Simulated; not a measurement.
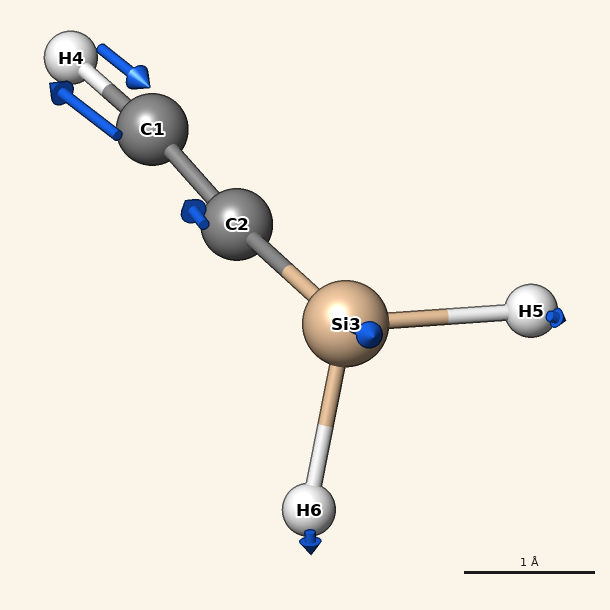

Arrows show the forces on the atoms, 0.3 Å of arrow for 1 eV/Å; forces under a tenth of the largest aren't drawn. The species has charge −1 and is a spin singlet. Level of theory: RHF-CCSD(T) (frozen core)/def2-TZVPPD.

On which atom is the force largest, and how large is it?

On C1: 3.15 eV/Å.

Along which bond is the force strongest?

C1–H4, now 1.134 Å: the forces pull its atoms together, so a first step downhill shortens it.

List the force components in the frame of the picture (x right, y up, z towards the viewer), in eV/Å.

```csv
atom,Fx,Fy,Fz
C1,−1.77,1.36,−2.22
C2,−0.50,0.64,−1.09
Si3,0.53,−0.25,2.45
H4,1.28,−1.02,1.52
H5,0.43,−0.12,−0.36
H6,0.03,−0.61,−0.30
```

Run time: the CCSD(T)/def2-TZVPPD run behind this (6 atoms in its input) needed 53 s (wall time) on 4 threads (processor not recorded). The program was a development build.
